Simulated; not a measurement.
Run report: RuRh2, single-point calculation

The run: single-point calculation of RuRh2 (P6/mmm, 3 atoms in the cell). Method and program: DFT PBE, scalar-relativistic, plane waves, PAW, no spin polarisation.

The structure was made by swapping elements on the sites of another compound; it need not be a known phase. It belongs to a series of runs on one base structure; here: TbCd2 type (P6/mmm, No. 191).

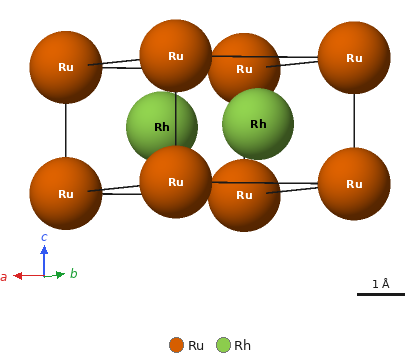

*The structure as given in the input (spheres-only view of the cell of the calculation, seen at an oblique angle).*

### Input file
```yaml
crystal:
  lattice:
    - [3.8865799518, 0.0, 0.0]
    - [-1.943289976, 3.3658769722, 0.0]
    - [0.0, 0.0, 2.7336811999]
  atoms:
    - { symbol: Ru, position: [0.0, 0.0, 0.0] }
    - { symbol: Rh, position: [0.3333333333, 0.6666666667, 0.5] }
    - { symbol: Rh, position: [0.6666666667, 0.3333333333, 0.5] }
basis:
  ecutwfc: 420
kpoints:
  mp_grid: { grid: [6, 6, 6] }
hamiltonian:
  xc: pbe
scf:
  occupations: { method: gaussian, width: 0.1 }
  lower_state_search: "off"
output:
  forces: true
  stress: true
  eigenvalues: true
```

Launched with:
```bash
dft run input.yaml --threads 1 --pin off --max-ram 2560MiB --backend cpu --events-out ev --progress --plain --runs-dir out
```

### Log
```
Engine: dft, x86_64-unknown-linux-gnu
Pseudopotentials: kind: paw
Pseudopotential: Ru, paw, valence charge 16, recommended cutoff 420 eV (normal), Ru.paw
Pseudopotential: Rh, paw, valence charge 17, recommended cutoff 420 eV (normal), Rh.paw
Functional definition: PBE
  parameter kappa = 0.804
  parameter beta = 0.06672455060314922
  exchange = pbe_x(kappa = kappa, mu = beta*pi^2/3)
  correlation = pbe_c(beta = beta)
Crystal: 3 atoms, lattice volume = 35.761 Å³
Basis set: ecut = 420 eV, 705 PW (Γ), exchange–correlation on 54×54×40 points (8 copies of the dense FFT grid, shifted against one another)
Bands: 30, of which v1, the nominal top of the filled ones, is band 25 counted from 1 (24 counted from 0)
Symmetry: 24 space group operations
Space group: P6/mmm (ITA 191), of the structure as read, at distance tolerance 3.3e-5 Å
k-points: 28 of 216
Non-local potential: Ru, projectors of the file, l = 0: 3, l = 1: 2, l = 2: 2, l = 3: 1
Non-local potential: Rh, projectors of the file, l = 0: 3, l = 1: 2, l = 2: 2, l = 3: 1
PAW form: soft (Blöchl's): semilocal exchange-correlation on the pseudo side does not see the compensation charge
PAW one-centre angular grid: Ru, 590 points (default); XC on 64 Gauss nodes
PAW one-centre angular grid: Rh, 590 points (default); XC on 64 Gauss nodes
Initial density: superposition of atomic densities (neutral atoms: chi_scale 0, normalization atom), corrected by the library's trained network
Initial wavefunctions: pseudopotential atomic-orbital guess
Functional: x = pbe(κ = 0.804, μ = 0.2195149727645171), c = pbe(β = 0.06672455060314922)
SCF iter   1: F=—  HF=-18681.375663 eV  |F-HF|=—  |Δ(HF+E_count)|=         —  Δρ=1.48e-2  dr2=2.29e-2  ethr=1.77e-3  ⟨swp⟩=5.3  Hψ=3063  notcnv=0
preconditioner: auto → none  [metal: Δε(μ)=0.006 eV  Ē_g=6.835 eV  σ=0.100 eV  W_gap=0.03  n_scr=8 (ndim 8)  ℏωp=31.7 eV  f_vac=0.000  D(μ)=5.51/eV (n_scr^D=82)  sad-step TF]
SCF iter   2: F=—  HF=-18681.374835 eV  |F-HF|=—  |Δ(HF+E_count)|=   8.28e-4  Δρ=6.96e-3  dr2=6.26e-3  ethr=4.58e-5  ⟨swp⟩=1.9  Hψ=1337  notcnv=0
SCF iter   3: F=—  HF=-18681.375145 eV  |F-HF|=—  |Δ(HF+E_count)|=   3.10e-4  Δρ=1.09e-3  dr2=1.99e-4  ethr=1.25e-5  ⟨swp⟩=2.3  Hψ=1450  notcnv=0
SCF iter   4: F=—  HF=-18681.375192 eV  |F-HF|=—  |Δ(HF+E_count)|=   4.69e-5  Δρ=3.42e-4  dr2=1.75e-5  ethr=3.98e-7  ⟨swp⟩=2.6  Hψ=1454  notcnv=0
SCF iter   5: F=—  HF=-18681.375196 eV  |F-HF|=—  |Δ(HF+E_count)|=   4.15e-6  Δρ=4.04e-5  dr2=2.13e-7  ethr=3.49e-8  ⟨swp⟩=2.6  Hψ=1567  notcnv=0
SCF iter   6: F=-18681.375197 eV  HF=-18681.375197 eV  |F-HF|=9.24e-9  |Δ(HF+E_count)|=   7.88e-8  Δρ=1.03e-5  dr2=1.73e-8  ethr=2.00e-10  ⟨swp⟩=5.6  Hψ=3553  notcnv=0
SCF 1 converged in 6 iterations: F = -18681.375197 eV  dr2 = 1.73e-8
  greatest PAW one-centre occupation: 1.000 electrons in one spin orbital (limit 2), on the Rh atom at site 2 (counted from 0), in its partial waves of l = 0
SCF converged after 6 iterations
Free energy (F): -18681.375197 eV
Harris-Foulkes:  -18681.375197 eV  (|F-HF|=9.24e-9)
Internal energy: -18681.346817 eV  (E = F + TS)
E sigma→0 (E₀):  -18681.361007 eV
Entropy (-TS):   -0.028380 eV (-9.460 meV/atom)
Fermi energy:    27.318489 eV
--- Per-component energies (eV) ---
  E_band       = -37.754081
  E_kinetic    = 1685.292234
  E_local      = -4002.503331  (includes V_loc(G=0)·N_el)
  E_nonlocal   = 1056.958105
  E_hartree    = 1398.335133
  E_xc         = -641.968690
  E_vxc        = -806.796587  (∫ρ·V_xc dr)
  E_paw        = -10637.269353  (= ΣΔE_a)
  E_vpaw       = -767.384287  (= ΣTr[D̂ρ^β])
  E_aug_tail   = 0.001513  (compensation charges beyond the density's cutoff)
  E_ewald      = -7540.192427
  E_smearing   = -0.028380  (= −TS)
  E_closure    = 0.000000  (closes the sum)
  Σ components = -18681.375197   (vs F -18681.375197, Δ=0.00e0)
--- Forces (eV/Å), atoms counted from 1 ---
  atom   1  Ru    -0.00000000     0.00000000    -0.00000000
  atom   2  Rh     0.00000000     0.00000000    -0.00000000
  atom   3  Rh    -0.00000000     0.00000000     0.00000000
  max |Σ_I F_I| component: 2.89e-19 eV/Å
--- Stress (GPa, compression-positive) ---
      115.189989      -0.000000       0.000000
       -0.000000     115.189989       0.000000
        0.000000       0.000000      27.929326
  P = ⅓ Tr σ = 86.1031 GPa (861.031 kbar)
--- Band table (eV; the first three rows and the last of 28) ---
  k-point 0: bands = ["-52.4745", "-51.9972", "-45.9988", "-21.0533", "-21.0533", "-19.9337", "-19.7346", "-19.7346", "-19.5731", "-16.0289", "-16.0289", "-15.7281", "18.1570", "19.6018", "22.6570", "22.6570", "22.8085", "22.8085", "23.6653", "23.6653", "23.6976", "24.3159", "24.3159", "24.3736", "24.3736", "24.6376", "28.6847", "28.6847", "38.3215", "38.3215"]
  k-point 1: bands = ["-52.4659", "-51.9901", "-45.9877", "-21.0427", "-21.0427", "-20.0221", "-19.7198", "-19.7198", "-19.6501", "-16.0269", "-16.0269", "-15.8558", "18.8466", "20.2462", "21.5499", "21.5499", "21.8758", "21.8758", "23.4562", "23.4562", "24.5924", "24.7645", "24.7645", "25.2649", "25.8854", "25.8854", "28.5388", "28.5388", "36.7941", "38.8162"]
  k-point 2: bands = ["-52.4487", "-51.9758", "-45.9655", "-21.0216", "-21.0216", "-20.1960", "-19.8019", "-19.6901", "-19.6901", "-16.1061", "-16.0231", "-16.0231", "20.1783", "20.1783", "20.2344", "20.8583", "20.8583", "21.8144", "23.5285", "23.5285", "24.8891", "24.8891", "26.8197", "27.1102", "27.4171", "27.4171", "28.4817", "28.4817", "33.2058", "38.2289"]
  k-point 27: bands = ["-52.2075", "-52.2075", "-45.9532", "-21.2156", "-20.3460", "-20.3460", "-20.1023", "-20.1023", "-19.4744", "-16.1867", "-16.0033", "-16.0033", "19.4899", "20.1275", "21.7488", "21.7488", "22.1722", "22.1722", "22.6294", "22.6294", "24.5204", "24.5204", "26.1045", "27.9664", "27.9728", "27.9728", "28.6933", "29.8565", "33.3209", "33.3209"]
```

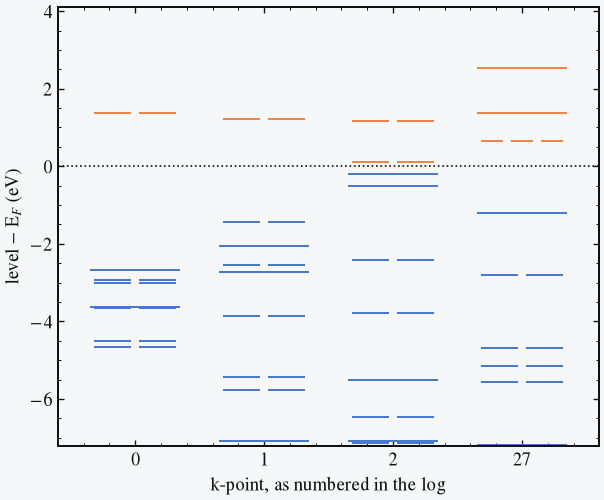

*Kohn–Sham levels near the Fermi level (dotted) at the few k-points that the log prints; levels within 0.02 eV of each other stand side by side.*

The system is metallic on the full mesh.

### Key numbers

| quantity | value |
| --- | --- |
| outcome | converged |
| space group (tolerance 0.01 Å) | P6/mmm (191) |
| electrons treated | 50 |
| free energy | −18681.3752 eV |
| Fermi energy | 27.318 eV |
| gap on the k-point mesh | none (metallic) |
| pressure | 86.10 GPa |
| largest force (length of the vector) | under 0.001 eV/Å |
| hardware | 1 thread of Intel Xeon @ 2.50GHz (Skylake/Cascade Lake), 96 GiB of memory available, shared host |
| wall time | 2.2 s |
| peak memory | 0.38 GiB |
